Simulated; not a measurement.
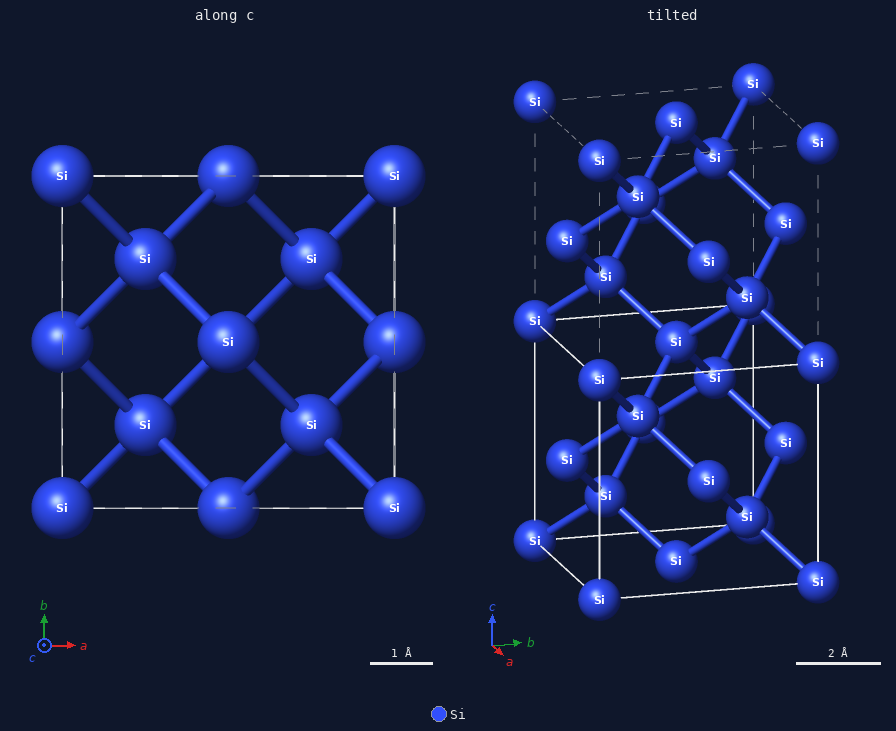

An orthographic ball-and-stick view of the structure, along the c axis and slightly off an axis. The conventional unit cell (solid box) is repeated to 1×1×2 cells.

Si, space group Fd-3m (No. 227), a = 5.43 Å, b = 5.43 Å, c = 5.43 Å, α = 90.00°, β = 90.00°, γ = 90.00°.

Method: DFT PBEsol, scalar-relativistic, plane waves, PAW; plane-wave cutoff 600 eV, k-points about 0.14 Å⁻¹ apart, Gaussian smearing of 0.05 eV, no spin polarisation.

### What does the calculation say: metal or gapped?

A semiconductor at this level, with a gap of 0.46 eV on the k-mesh (the true edges may lie between mesh points, so the gap can be somewhat smaller).

### What is the computed pressure?

The computed pressure is 0.1 GPa, close to zero.

Its origin is the standard structure of this element. The cell was then strained or its atoms displaced on purpose. A calculation with the program used it as input.

The PBEsol single point behind this (2 atoms in its input) needed 2 s of wall time on 4 threads (processor not recorded). The program was a development build.
